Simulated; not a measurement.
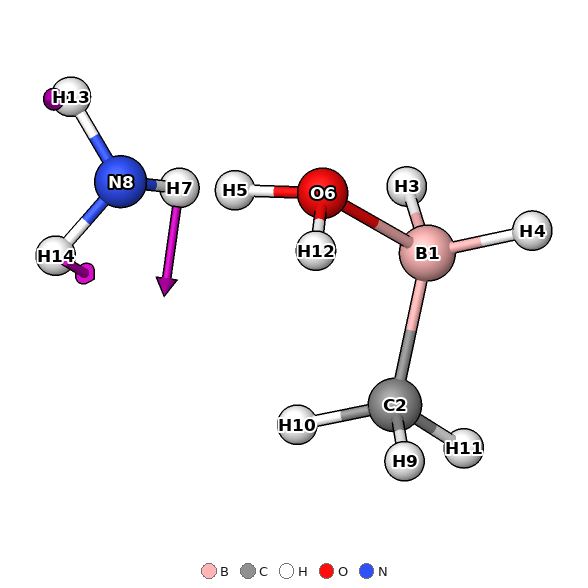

The arrows show one normal mode. Harmonic vibrations computed with RKS PBE0-D4/def2-TZVP at a stationary point of the same level.

Describe the motion.

Mostly H–N–H bending.

Estimate its harmonic wavenumber.

1666 cm⁻¹; it is mode 25 of 36 counted from the lowest.

The PBE0-D4/def2-TZVP vibrational analysis behind this (14 atoms in its input) took 4.7 min (wall time) on 3 threads of Intel Xeon at 2.3 GHz. The host was shared with other jobs. The program was a development build.
